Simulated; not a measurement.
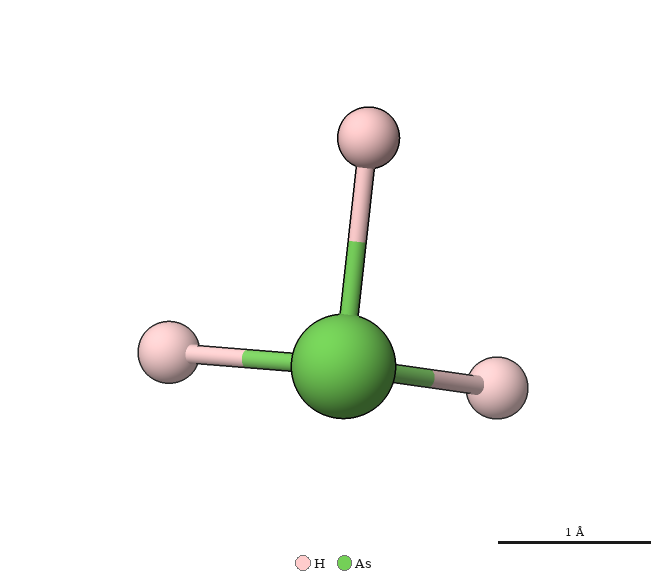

A ball-and-stick model of a molecule.

Computed geometry: PBE0-D4/def2-TZVP optimisation.

Count the atoms of each element.

Answer. AsH₃, 4 atoms: 1 arsenic and 3 hydrogen.

Which point group does it belong to?

Answer. C3v.

More results for the same structure follow; atom numbers are the same in all pictures, views and colours differ.

**Dipole moment**

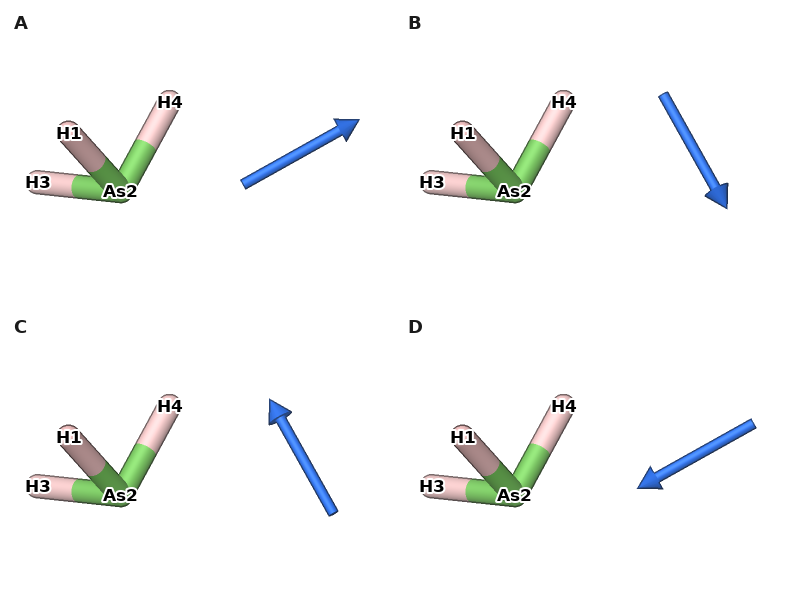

The same molecule four times, each with an arrow. Properties computed with RKS PBE0-D4/def2-TZVP.

Which arrow points along the dipole moment, from the negative to the positive end?

Answer. C. The dipole moment is 0.34 D; it points from the side of As2 to the side of H1, H3, H4 (the outermost atoms at the two ends).

**Thermal motion**

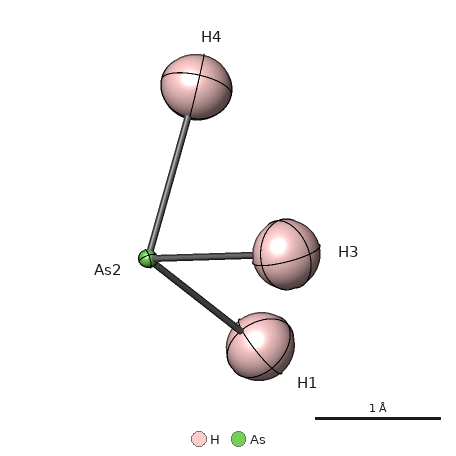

Displacement ellipsoids at the 50 % level, enlarged 2 times, from the internal vibrations of the free molecule (harmonic, no overall translation or rotation; no half-axis is drawn under 0.075 Å). Vibrations computed with RKS PBE0-D4/def2-TZVP. Temperature: 100 K.

Give the displacement parameters, one line for each set of equivalent atoms.

```tsv
atom	U_eq (Å²)	rms amplitudes (Å)
H1, H3, H4	0.0081	0.086, 0.091, 0.092
As2	< 0.00001	0.002, 0.002, 0.003
```

**Charges**

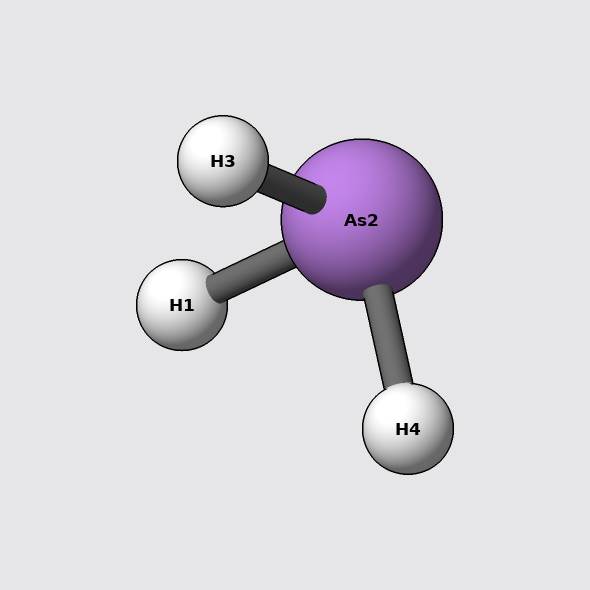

The questions are on Mulliken charges. Method: RKS PBE0-D4/def2-TZVP.

List the Mulliken charges.

| atom | value (e) |
| --- | --- |
| H1 | 0.07 |
| As2 | −0.21 |
| H3 | 0.07 |
| H4 | 0.07 |

Mulliken values depend strongly on the basis set and can even reverse the polarity of a bond.

Wall-clock times with 4 atoms in the input: PBE0-D4/def2-TZVP relaxation, 2.4 s; PBE0-D4/def2-TZVP vibrational analysis, 10 s. They ran on 8 threads of virtual AMD Turin. Launch command: `dft run in.yaml --threads 8 --pin off --events-out ev --progress --plain --max-ram 19148MiB`. Each time covers all that its run computed. The hosts were shared, and the program was a development build.
